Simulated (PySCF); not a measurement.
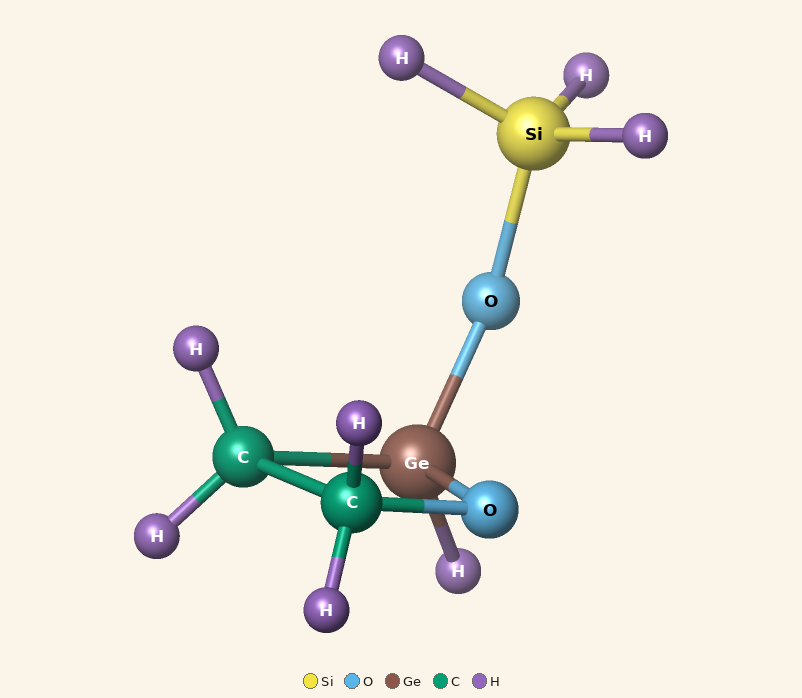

The geometry was computed by an optimisation with GFN2-xTB. No frequency run is at hand to confirm it as a minimum. Properties computed with PBE0/def2-SVPD, gas phase (PySCF 2.14.0). Excitations: vertical, linear response.

What does the calculation give?

The species is C2H8GeO2Si (`[SiH3][O][Ge@@H]1[CH2]C[O]1`).
- dipole moment: 2.24 D
- HOMO energy (Kohn–Sham orbital): −7.72 eV
- LUMO energy (Kohn–Sham orbital): −0.19 eV
- HOMO–LUMO gap: 7.53 eV
- mean static polarisability: 82.1 bohr³
- lowest vertical singlet excitation: 6.24 eV
- its oscillator strength: 0.003
- brightest of the 8 lowest singlets: 6.84 eV
- its oscillator strength: 0.07

The geometry is semi-empirical. Around Ge, Si such bond lengths and angles can be off by a tenth of an ångström or more and by several degrees, and values that hang on the shape move with them.

The TDDFT PBE0/def2-SVPD run behind this (14 atoms in its input) took 84 s on one thread of Intel Xeon at 2.5 GHz, with a peak memory of 0.86 GiB. The host was shared with other jobs, which can slow a run.
